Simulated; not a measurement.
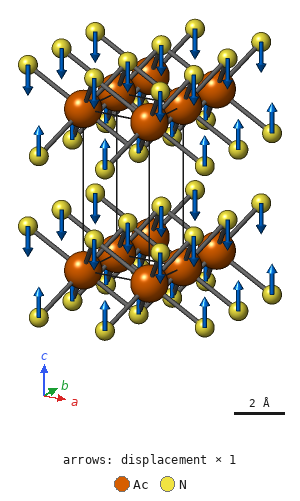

This is a relaxation of solid AcN2 (built on the CdI2 type) (coarse preliminary run). The starting structure is drawn; blue arrows show the displacements (the part carried along by the change of the cell is left out), at their true length.

The picture is a ball-and-stick view of the cell of the calculation, repeated 1 × 2 × 1 with one cell outlined, seen slightly off an axis.

Method: DFT PBE, scalar-relativistic, plane waves, PAW. (plane-wave cutoff 600 eV; k-point mesh 6 × 6 × 4; occupations gaussian; smearing width 0.05 eV; no spin polarisation; cell relaxed at fixed volume; force threshold 0.04 eV/Å; at most 40 steps)

Which element moves most?

Answer. Nitrogen: up to 1.29 Å, against 0.00 Å for actinium.

What happened in the run?

Answer. After 8 accepted moves (9 points after the start) the energy has fallen by 2.842 eV per cell of the calculation. The largest force component goes from 2.6 to 0.036 eV/Å. The pressure goes from −10.30 to 0.20 GPa. The SCF was repeated once at an unchanged geometry on a basis and grid sized afresh for the cell, which shifted the energy by less than 0.05 meV per cell of the calculation at most. The largest moves relative to the cell, 1.29 Å, are those of N atoms. Ac stays in place. The drawn cell changes at constant volume: a = b 4.121 → 4.211 Å (+2.2 %), c 6.648 → 6.366 Å (−4.2 %). Some distances before and after: Ac–N 2.910 → 2.452 Å. Among the angles between lasting bonds that change: N–Ac–N 90.2° → 118.3°, Ac–N–Ac 90.2° → 118.3°, N–Ac–N 89.8° → 61.7°. The space group stays P-3m1 (No. 164). The run took 63 s on 2 threads of Arm Neoverse N1 (shared host), peak memory 0.58 GiB.
